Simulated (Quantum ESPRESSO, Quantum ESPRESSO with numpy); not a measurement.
# Band extrema and thermoelectric coefficients of GeCl2 (invented, CdI2 type), part 6 of 6

Wanted: the gap, valleys, effective masses and constant-relaxation-time transport of GeCl2 (invented, CdI2 type).

Quantum ESPRESSO 7.5; DFT PBEsol, scalar-relativistic, plane waves, GBRV ultrasoft pseudopotentials.

So far. Step 4 (Ground state): At this level the gap is 2.34 eV on the k-mesh of the self-consistent run, which can miss the band edges. Step 6 (Bands along a path): The path shows an indirect gap of 2.34 eV (valence top at H, conduction bottom at A). The least direct gap is 2.72 eV. The relaxed cell has a = 3.851, c = 6.237 Å (conventional setting).

### 9. Curvature at the band edges

Central differences along 13 directions give the curvature at each extremum. Two step lengths are used, which the caption names.

The input, bands.in:

```
&CONTROL
  verbosity = 'high'
  calculation = 'bands'
  prefix      = 'x'
  outdir      = './tmp'
  pseudo_dir  = './pseudo'
/
&SYSTEM
  nbnd = 23
  ibrav       = 0
  nat         = 3
  ntyp        = 2
  ecutwfc     = 45.0
  ecutrho     = 270.0
  occupations = 'fixed'
/
&ELECTRONS
  diago_full_acc = .true.
  diago_thr_init = 1.0d-9
  conv_thr         = 1.0d-12
  mixing_beta      = 0.7
  electron_maxstep = 100
/
ATOMIC_SPECIES
 Ge     72.6300  Ge.upf
 Cl     35.4500  Cl.upf
CELL_PARAMETERS angstrom
     3.851353676    0.000000000    0.000000000
    -1.925676838    3.335370122    0.000000000
     0.000000000    0.000000000    6.236632778
ATOMIC_POSITIONS crystal
 Ge     0.000000000   0.000000000   0.000000000
 Cl     0.333333333   0.666666667   0.235286238
 Cl     0.666666667   0.333333333   0.764713762
K_POINTS crystal
 159
   0.000000000  0.000000000 -0.500000000 1
   0.024518479 -0.012259240 -0.500000000 1
   0.000000000  0.021233626 -0.500000000 1
   0.000000000  0.000000000 -0.460296363 1
   0.017337183  0.006345849 -0.500000000 1
   0.017337183 -0.023683032 -0.500000000 1
   0.017337183 -0.008668591 -0.471925289 1
   0.017337183 -0.008668591 -0.528074711 1
      [... 151 more points cut here ...]
```

Run with:

```sh
> OMP_NUM_THREADS=1 mpirun -n 4 pw.x -nk 4 -in bands.in > bands.out
```

The program printed:

```text
[banner, memory and clock lines left out]
Program PWSCF v.7.5

     Atomic positions and unit cell read from directory:
     ./tmp/x.save/

     Message from routine setup:
     using ibrav=0 with symmetry is DISCOURAGED, use correct ibrav instead

     G-vector sticks info

     bravais-lattice index     =            0
     lattice parameter (alat)  =       7.2780  a.u.
     unit-cell volume          =     540.6351 (a.u.)^3
     number of atoms/cell      =            3
     number of atomic types    =            2
     number of electrons       =        28.00
     number of Kohn-Sham states=           23
     kinetic-energy cutoff     =      45.0000  Ry
     charge density cutoff     =     270.0000  Ry
     Exchange-correlation= SLA  PW   PSX  PSC
                           (   1   4  10   8   0   0   0)

     celldm(1)=   7.278004  celldm(2)=   0.000000  celldm(3)=   0.000000
     celldm(4)=   0.000000  celldm(5)=   0.000000  celldm(6)=   0.000000

     crystal axes: (cart. coord. in units of alat)
               a(1) = (   1.000000   0.000000   0.000000 )
               a(2) = (  -0.500000   0.866025   0.000000 )
               a(3) = (   0.000000   0.000000   1.619335 )

     reciprocal axes: (cart. coord. in units 2 pi/alat)
               b(1) = (  1.000000  0.577350 -0.000000 )
               b(2) = (  0.000000  1.154701  0.000000 )
               b(3) = (  0.000000 -0.000000  0.617537 )

     PseudoPot. # 1 for Ge read from file:
     ./pseudo/Ge.upf
     Pseudo is Ultrasoft + core correction, Zval = 14.0
     Using radial grid of  873 points,  6 beta functions with:
                l(1) =   0
                l(2) =   0
                l(3) =   1
                l(4) =   1
                l(5) =   2
                l(6) =   2
     Q(r) pseudized with  8 coefficients,  rinner =    1.400   1.400   1.400
                                                       1.400   1.400

     PseudoPot. # 2 for Cl read from file:
     ./pseudo/Cl.upf
     Pseudo is Ultrasoft + core correction, Zval =  7.0
     Using radial grid of  909 points,  6 beta functions with:
                l(1) =   0
                l(2) =   0
                l(3) =   1
                l(4) =   1
                l(5) =   2
                l(6) =   2
     Q(r) pseudized with  8 coefficients,  rinner =    1.300   1.300   1.300
                                                       1.300   1.300

     atomic species   valence    mass     pseudopotential
     Ge               14.00    72.63000     Ge( 1.00)
     Cl                7.00    35.45000     Cl( 1.00)

     12 Sym. Ops., with inversion, found

   Cartesian axes

     site n.     atom                  positions (alat units)
         1        Ge     tau(   1) = (   0.0000000   0.0000000   0.0000000  )
         2        Cl     tau(   2) = (  -0.0000000   0.5773503   0.3810073  )
         3        Cl     tau(   3) = (   0.5000000   0.2886751   1.2383280  )

   Crystallographic axes

     site n.     atom                  positions (cryst. coord.)
         1        Ge     tau(   1) = (  0.0000000  0.0000000  0.0000000  )
         2        Cl     tau(   2) = (  0.3333333  0.6666667  0.2352862  )
         3        Cl     tau(   3) = (  0.6666667  0.3333333  0.7647138  )

     number of k points=   159
                       cart. coord. in units 2pi/alat
        k(    1) = (   0.0000000   0.0000000  -0.3087687), wk =   0.0125786
        k(    2) = (   0.0245185  -0.0000000  -0.3087687), wk =   0.0125786
        k(    3) = (   0.0000000   0.0245185  -0.3087687), wk =   0.0125786
        k(    4) = (   0.0000000   0.0000000  -0.2842502), wk =   0.0125786
        k(    5) = (   0.0173372   0.0173372  -0.3087687), wk =   0.0125786
        k(    6) = (   0.0173372  -0.0173372  -0.3087687), wk =   0.0125786
        [...]

                       cryst. coord.
        k(    1) = (   0.0000000   0.0000000  -0.5000000), wk =   0.0125786
        k(    2) = (   0.0245185  -0.0122592  -0.5000000), wk =   0.0125786
        k(    3) = (   0.0000000   0.0212336  -0.5000000), wk =   0.0125786
        k(    4) = (   0.0000000   0.0000000  -0.4602964), wk =   0.0125786
        k(    5) = (   0.0173372   0.0063458  -0.5000000), wk =   0.0125786
        k(    6) = (   0.0173372  -0.0236830  -0.5000000), wk =   0.0125786
        [...]

     Dense  grid:    40411 G-vectors     FFT dimensions: (  40,  40,  64)

     Smooth grid:    21951 G-vectors     FFT dimensions: (  32,  32,  54)

     Dynamical RAM for                 wfc:       0.97 MB

     Dynamical RAM for     wfc (w. buffer):       0.97 MB

     Dynamical RAM for           str. fact:       1.23 MB

     Dynamical RAM for           local pot:       0.00 MB

     Dynamical RAM for          nlocal pot:       2.27 MB

     Dynamical RAM for                qrad:       2.64 MB

     Dynamical RAM for          rho,v,vnew:       4.19 MB

     Dynamical RAM for           G-vectors:       2.48 MB

     Dynamical RAM for          h,s,v(r/c):       0.10 MB

     Dynamical RAM for          <psi|beta>:       0.02 MB

     Dynamical RAM for                 psi:       1.93 MB

     Dynamical RAM for                hpsi:       1.93 MB

     Dynamical RAM for                spsi:       1.93 MB

     Dynamical RAM for      wfcinit/wfcrot:       1.95 MB

     Dynamical RAM for           addusdens:      29.44 MB

     The potential is recalculated from file :
     ./tmp/x.save/charge-density

     negative rho (up, down):  2.997E-02 0.000E+00
     Starting wfcs are   17 randomized atomic wfcs +    6 random wfcs

     Band Structure Calculation
     Davidson diagonalization with overlap

     Computing kpt #:     1  of    40 on this pool

     Computing kpt #:     2  of    40 on this pool

     Computing kpt #:     3  of    40 on this pool

     Computing kpt #:     4  of    40 on this pool

     Computing kpt #:     5  of    40 on this pool

     Computing kpt #:     6  of    40 on this pool

     Computing kpt #:     7  of    40 on this pool

     Computing kpt #:     8  of    40 on this pool

     Computing kpt #:     9  of    40 on this pool

     Computing kpt #:    10  of    40 on this pool

     Computing kpt #:    11  of    40 on this pool

     Computing kpt #:    12  of    40 on this pool

     Computing kpt #:    13  of    40 on this pool

     Computing kpt #:    14  of    40 on this pool

     Computing kpt #:    15  of    40 on this pool

     Computing kpt #:    16  of    40 on this pool

[...]
Computing kpt #:    33  of    40 on this pool

     Computing kpt #:    34  of    40 on this pool

     Computing kpt #:    35  of    40 on this pool

     Computing kpt #:    36  of    40 on this pool

     Computing kpt #:    37  of    40 on this pool

     Computing kpt #:    38  of    40 on this pool

     Computing kpt #:    39  of    40 on this pool

     Computing kpt #:    40  of    40 on this pool

     ethr =  1.00E-09,  avg # of iterations = 33.0

     End of band structure calculation

          k = 0.0000 0.0000-0.3088 (  2786 PWs)   bands (ev):

   -21.0884 -21.0884 -21.0874 -21.0821 -21.0821 -12.1099 -11.4789  -3.7084
     0.4318   0.7548   0.7548   0.8872   0.8872   2.4632   5.1873   6.7122
     6.7122  11.3437  11.5762  12.0231  12.0231  13.5089  14.4036

          k = 0.0245-0.0000-0.3088 (  2786 PWs)   bands (ev):

   -21.0885 -21.0884 -21.0874 -21.0821 -21.0821 -12.1075 -11.4777  -3.7112
     0.4314   0.7329   0.7410   0.8838   0.8941   2.4702   5.2048   6.7124
     6.7181  11.3239  11.5812  12.0081  12.0324  13.5209  14.3970

          k = 0.0000 0.0245-0.3088 (  2786 PWs)   bands (ev):

   -21.0885 -21.0884 -21.0874 -21.0821 -21.0821 -12.1075 -11.4777  -3.7112
     0.4314   0.7323   0.7417   0.8831   0.8946   2.4702   5.2048   6.7124
     6.7181  11.3239  11.5812  12.0081  12.0324  13.5209  14.3970

          k = 0.0000 0.0000-0.2843 (  2786 PWs)   bands (ev):

   -21.0884 -21.0884 -21.0874 -21.0821 -21.0821 -12.1112 -11.4771  -3.7113
     0.4400   0.7552   0.7552   0.8867   0.8867   2.4560   5.1896   6.7134
     6.7134  11.2975  11.6150  12.0270  12.0270  13.5282  14.3977

     [... levels at further points cut ...]
          k = 0.1909 0.2532-0.0283 (  2749 PWs)   bands (ev):

   -21.0928 -21.0878 -21.0850 -21.0826 -21.0793 -11.8242 -11.2575  -4.1812
    -0.7439  -0.5522   0.3884   0.6511   1.1067   2.6592   6.4671   6.8055
     7.4230  10.4303  10.9592  11.8776  13.4001  14.1541  14.6245

     XML data file, pseudopotentials, collected wavefunctions
```

Wall time 30 s (4 MPI ranks of Arm Neoverse V1, shared host); peak memory 0.09 GiB; 2 min of CPU time.

This step gave:

```yaml
gap: 2.342 eV
least_direct_gap_at_the_extrema: 2.724 eV
```

Principal masses from central differences at 0.008 and 0.03 1/Å; none where several bands meet, where no mass tensor could be fitted or where the gap at the point is too small for a parabola; 0.04 and 0.08 1/Å away from Γ, extrapolated to zero step, since the plane-wave count jumps with k; further search points (duplicates, points on the flank of a listed extremum, points without a mass tensor) are left out. Band extrema:

```
      band  point      k1      k2   k3  valleys in the zone  degeneracy  E - E_VBM (eV)  direct gap there (eV)  m1 (m_e)  m2 (m_e)  m3 (m_e)  DOS mass of one valley (m_e)  conductivity mass (m_e)  non-parabolicity (1/eV)
conduction      A       0       0  0.5                    1           1           2.342                  2.724     0.345     0.345      2.62                         0.678                    0.486                        -
   valence      H  0.3333  0.3333  0.5                    2           1               0                  4.261      1.22      1.22      1.63                          1.34                     1.33                        -
```

Cartesian directions of the cell. Directional masses, by row:

```
      band  point  branch from the edge  offset from the edge (eV)  m along 100 (m_e)  m along 010 (m_e)  m along 001 (m_e)  m along 110 (m_e)  m along 101 (m_e)  m along 011 (m_e)  m along 111 (m_e)
conduction      A                     1                          0              0.345              0.345               2.62              0.345               0.61               0.61              0.486
   valence      H                     1                          0               1.22               1.22               1.63               1.22               1.39                1.4               1.33
```

Band alignment, in eV, zero at the valence-band maximum:

```
                  energy (eV)
    conduction A         2.34
       valence H         0.00
valence Γ-K 0.49        -0.16
```

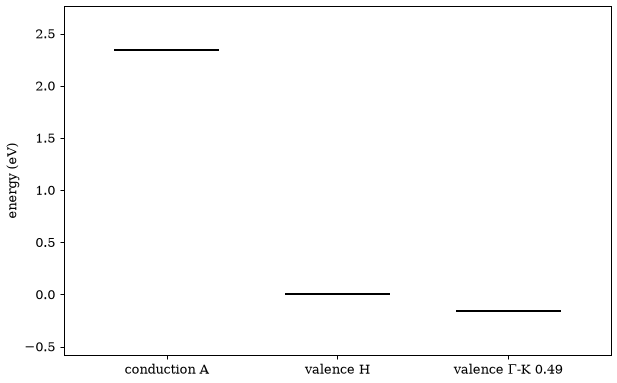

Band alignment.

The refined gap is 2.342 eV, within a few meV of the value on the ground-state mesh.

### 10. Boltzmann transport at constant relaxation time

Boltzmann transport with one relaxation time: doping only moves the chemical potential, and τ drops out of the Seebeck and Hall coefficients.

This step: DFT PBEsol, scalar-relativistic, plane waves, GBRV ultrasoft pseudopotentials (Quantum ESPRESSO with numpy post-processing).

This step gave:

* hole density-of-states mass at 300 K: 2.48 m_e, all valleys
* electron density-of-states mass at 300 K: 0.725 m_e, all valleys; rough where light
* gap used: 2.342 eV

Rigid bands, constant relaxation time; rows that the mesh does not resolve are left out; y agrees with x. Transport, by row, the first 40 of 48 rows:

```csv
T (K),"doping (cm^-3, + holes)",mu - E_VBM (eV),S x (uV/K),S z (uV/K),sigma/tau x (1/(Ω m s)),sigma/tau z (1/(Ω m s)),kappa_e/tau x (W/(m K s)),kappa_e/tau z (W/(m K s)),S² sigma/tau x (W/(m K² s)),S² sigma/tau z (W/(m K² s)),"R_H, B along z (cm³/C)",Lorenz number (1e-8 V²/K²),conductivity mass (m_e),minority/majority carriers,mean S with tau ~ 1/DOS (uV/K)
300,-1.00e21,2.761,-16.6,-8.8,5.48e19,9.16e17,3.91e14,6.97e12,1.51e10,70600000,-0.00609,2.38,0.764,4.10e-48,-6.9
300,-3.00e20,2.53,-56.8,-7.5,2.05e19,8.21e17,1.35e14,5.34e12,6.62e10,46700000,-0.0207,2.2,0.606,1.00e-43,-42.9
300,-1.00e20,2.437,-108.2,-64.8,7.31e18,5.59e17,4.79e13,2.78e12,8.55e10,2.35e9,-0.0624,2.17,0.557,1.10e-41,-61.5
300,-3.00e19,2.375,-181.4,-150,2.27e18,2.18e17,1.42e13,9.90e11,7.46e10,4.90e9,-0.208,2.06,0.534,4.10e-40,-125.8
300,-1.00e19,2.336,-264.9,-237.2,7.64e17,7.81e16,4.61e12,3.41e11,5.36e10,4.40e9,-0.625,1.98,0.526,5.50e-39,-205.4
300,-3.00e18,2.301,-364.4,-338,2.30e17,2.40e16,1.37e12,1.03e11,3.06e10,2.75e9,-2.08,1.95,0.524,7.10e-38,-302.8
300,-1.00e18,2.272,-457.8,-431.9,7.68e16,8.08e15,4.53e11,3.44e10,1.61e10,1.51e9,-6.26,1.94,0.523,6.60e-37,-395.6
300,-1.00e17,2.212,-655.7,-629.9,7.69e15,8.10e14,4.53e10,3.44e9,3.30e9,3.21e8,-62.6,1.94,0.522,6.80e-35,-593.1
300,1.00e17,0.178,835.4,805.5,2.08e15,1.28e15,1.70e10,7.27e9,1.45e9,8.32e8,40.6,2.53,1.55,6.80e-35,744.6
300,1.00e18,0.1184,637.2,607.1,2.08e16,1.28e16,1.70e11,7.27e10,8.44e9,4.72e9,4.06,2.53,1.55,6.80e-37,546.3
300,3.00e18,0.0898,542.8,512.7,6.24e16,3.84e16,5.12e11,2.18e11,1.84e10,1.01e10,1.35,2.54,1.55,7.50e-38,451.9
300,1.00e19,0.0581,440.3,409.9,2.08e17,1.27e17,1.71e12,7.27e11,4.02e10,2.14e10,0.402,2.55,1.56,6.60e-39,349.1
300,3.00e19,0.0282,348.9,317.7,6.20e17,3.78e17,5.17e12,2.18e12,7.55e10,3.81e10,0.131,2.58,1.57,6.90e-40,257
300,1.00e20,-0.0081,256.5,222.3,2.04e18,1.21e18,1.76e13,7.23e12,1.34e11,5.97e10,0.0364,2.67,1.6,5.10e-41,161.5
300,3.00e20,-0.0486,190.7,149.3,5.95e18,3.24e18,5.39e13,2.09e13,2.16e11,7.23e10,0.00966,2.84,1.68,3.50e-42,85.3
300,1.00e21,-0.1042,153.9,101,1.86e19,8.03e18,1.58e14,5.55e13,4.40e11,8.19e10,0.00124,2.74,1.87,1.20e-43,21.2
600,-1.00e21,2.756,-33.7,-30.1,5.34e19,9.57e17,7.06e14,1.87e13,6.05e10,8.68e8,-0.00609,2.21,0.784,3.50e-24,-14.6
600,-3.00e20,2.52,-99.9,-36.9,1.98e19,7.34e17,2.27e14,7.68e12,1.98e11,9.99e8,-0.0208,1.91,0.628,1.10e-21,-75.2
600,-1.00e20,2.41,-175.8,-113.4,7.00e18,4.12e17,7.73e13,3.05e12,2.16e11,5.30e9,-0.0625,1.82,0.587,2.80e-20,-128.7
600,-3.00e19,2.327,-268.9,-211.4,2.15e18,1.52e17,2.34e13,9.87e11,1.56e11,6.77e9,-0.209,1.79,0.57,4.70e-19,-211.7
600,-1.00e19,2.263,-359.9,-304.3,7.22e17,5.36e16,7.83e12,3.37e11,9.36e10,4.97e9,-0.626,1.78,0.564,4.80e-18,-299.7
600,-3.00e18,2.199,-462.3,-407.4,2.17e17,1.64e16,2.35e12,1.02e11,4.64e10,2.73e9,-2.09,1.77,0.562,5.50e-17,-401
600,-1.00e18,2.141,-556.6,-501.9,7.25e16,5.51e15,7.83e11,3.40e10,2.25e10,1.39e9,-6.26,1.77,0.562,5.00e-16,-494.9
600,-1.00e17,2.022,-754.8,-700.2,7.25e15,5.52e14,7.83e10,3.41e9,4.13e9,2.71e8,-62.6,1.77,0.562,5.10e-14,-693
600,1.00e17,0.4392,1005,942,1.74e15,7.12e14,2.13e10,6.62e9,1.76e9,6.32e8,10.4,1.95,2.01,5.10e-14,870.2
600,1.00e18,0.3202,806.4,743.6,1.74e16,7.12e15,2.13e11,6.62e10,1.13e10,3.94e9,1.04,1.95,2.01,5.10e-16,671.8
600,3.00e18,0.2633,711.8,649,5.24e16,2.14e16,6.39e11,1.98e11,2.65e10,8.99e9,0.345,1.95,2.01,5.60e-17,577.3
600,1.00e19,0.2009,608.3,545.6,1.74e17,7.10e16,2.13e12,6.60e11,6.45e10,2.11e10,0.102,1.95,2.01,5.10e-18,473.8
600,3.00e19,0.1437,514.4,451.7,5.22e17,2.12e17,6.34e12,1.97e12,1.38e11,4.32e10,0.0329,1.94,2.02,5.60e-19,380.1
600,1.00e20,0.0801,413.2,350.7,1.73e18,6.90e17,2.07e13,6.41e12,2.96e11,8.49e10,0.0087,1.92,2.03,4.90e-20,279.4
600,3.00e20,0.0196,324.8,263.2,5.13e18,1.95e18,5.87e13,1.81e13,5.41e11,1.35e11,0.00189,1.85,2.08,5.10e-21,193.1
600,1.00e21,-0.0529,235.9,178.1,1.65e19,5.55e18,1.67e14,5.01e13,9.17e11,1.76e11,-2.20e-4,1.66,2.2,3.70e-22,115.2
900,-1.00e21,2.746,-52.3,-88,5.13e19,1.09e18,9.52e14,4.61e13,1.41e11,8.43e9,-0.00607,2.09,0.816,5.40e-16,-23.2
900,-3.00e20,2.501,-131.4,-73.6,1.89e19,6.43e17,2.92e14,1.14e13,3.26e11,3.48e9,-0.0209,1.72,0.66,4.20e-14,-101.3
900,-1.00e20,2.369,-216.5,-152.3,6.65e18,3.15e17,9.76e13,3.73e12,3.11e11,7.31e9,-0.0627,1.62,0.621,6.90e-13,-173.7
900,-3.00e19,2.259,-315.6,-252,2.03e18,1.10e17,2.94e13,1.12e12,2.03e11,7.00e9,-0.209,1.6,0.607,9.50e-12,-266.3
900,-1.00e19,2.169,-408.8,-345.6,6.82e17,3.84e16,9.82e12,3.76e11,1.14e11,4.59e9,-0.628,1.59,0.603,9.10e-11,-357.4
900,-3.00e18,2.074,-512,-449,2.05e17,1.17e16,2.95e12,1.13e11,5.37e10,2.36e9,-2.09,1.58,0.601,1.00e-9,-459.8
900,-1.00e18,1.988,-606.5,-543.5,6.84e16,3.92e15,9.83e11,3.76e10,2.52e10,1.16e9,-6.28,1.58,0.601,9.40e-9,-554.1
900,-1.00e17,1.809,-804.9,-741.9,6.84e15,3.93e14,9.84e10,3.76e9,4.43e9,2.16e8,-62.8,1.58,0.601,9.40e-7,-752.4
```

Mean of the diagonal. Table of Seebeck coefficient by p-type doping:

| p-type doping (cm^-3) | 300 K (μV/K) | 600 K (μV/K) | 900 K (μV/K) |
| --- | --- | --- | --- |
| 1.0e17 | 825 | 984 | 1039 |
| 1.0e18 | 627 | 786 | 841 |
| 3.0e18 | 533 | 691 | 746 |
| 1.0e19 | 430 | 587 | 642 |
| 3.0e19 | 338 | 494 | 548 |
| 1.0e20 | 245 | 392 | 445 |
| 3.0e20 | 177 | 304 | 352 |
| 1.0e21 | 136 | 217 | 252 |

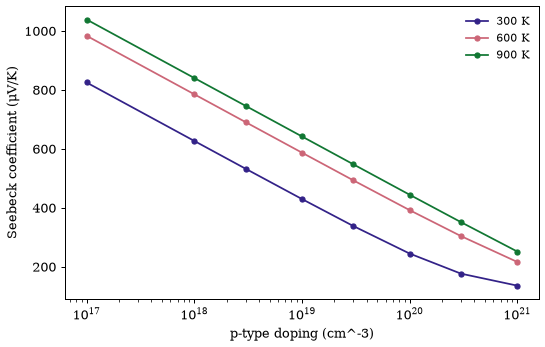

Seebeck coefficient, plotted against p-type doping.

The density of states has structure finer than the step of the table below, so its rows give means over 0.5 eV, whole bins alone (the curve runs from -1.5 to 3.84 eV). Peaks (eV: height): -0.18: 8.30, 3.56: 2.62.

Density of states against energy, zero at the valence-band maximum; means over each step:

```csv
energy (eV),density of states (states/eV/cell)
-1.0,0.0277
-0.5,2.36
0.0,1.62
0.5,0
1.0,0
1.5,0
2.0,0
2.5,0.154
3.0,0.553
3.5,1.96
```

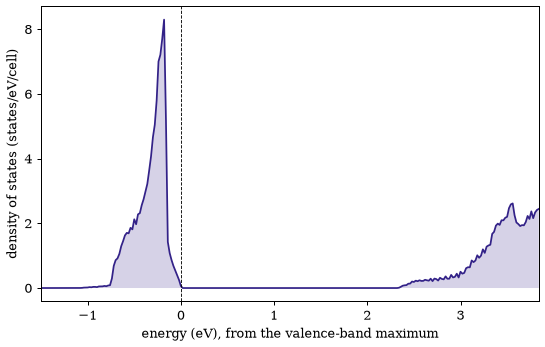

Density of states against energy.

Settings: bands on 18×18×8 points, 1514 star functions (5 a point), sums on 90×90×50; no shift of the gap.

The thermal density-of-states mass of electrons, 0.72 mₑ, agrees with 0.68 mₑ from the curvature and the valley count.

### 11. Outcome

```
gap                                                      : 2.342 eV, indirect
valence-band maximum                                     : H
conduction-band minimum                                  : A
electron masses (mₑ)                                     : 0.345, 0.345, 2.62
hole masses (mₑ)                                         : 1.22, 1.22, 1.63
hole valleys                                             : 2
Seebeck coefficient at 300 K, n-type 1e19 cm⁻³ (x, y, z) : -265, -265, -237 µV/K
Seebeck coefficient at 300 K, p-type 1e19 cm⁻³ (x, y, z) : 440, 440, 410 µV/K
```

**Reading.** GeCl2 (invented, CdI2 type) has an indirect gap of 2.34 eV at this level, from H to A, with conductivity masses of 0.49 mₑ (from the curvature) for electrons and 1.3 mₑ for holes. The conduction valley is strongly anisotropic: its heaviest mass is 7.6 times its lightest. At 1e20 cm⁻³ and 300 K the power factor over τ is larger for holes, by a factor of 1.9; equal relaxation times are assumed, which favours heavy bands. Between 1e17 and 1e18 cm⁻³ the Seebeck coefficient of holes falls by 198 µV/K, the (k/e) ln 10 = 198 µV/K a decade of a non-degenerate gas. At 300 K and 1e18 cm⁻³ the holes give a Lorenz number of 2.53e-8 V²/K², against 1.86e-8 for one parabolic band: non-parabolic or further bands raise it, and so does an edge that the interpolation resolves poorly, so the value is rough. Semilocal functionals usually give gaps that are too small, and light masses that are too light along with them. Spin–orbit coupling is left out, which can shift and split bands of the heavier elements. The structure was built on a prototype and is not known to exist; its stability against other structures was not tested. If the crystal is layered, the relaxed spacing and all that follows from it lack the dispersion forces that bind the layers.

[Launcher and loader lines and one remark on files are left out of these logs.]

[Logs are printed without paths, hosts, clocks, repeated set-up lines and the standing remarks that a program may print on its own settings, such as how far it seeks lower states.]

[Hosts, paths, dates, database ids (printed as entryN), source tags and the programs' standing remarks are cut or masked in the printed files.]
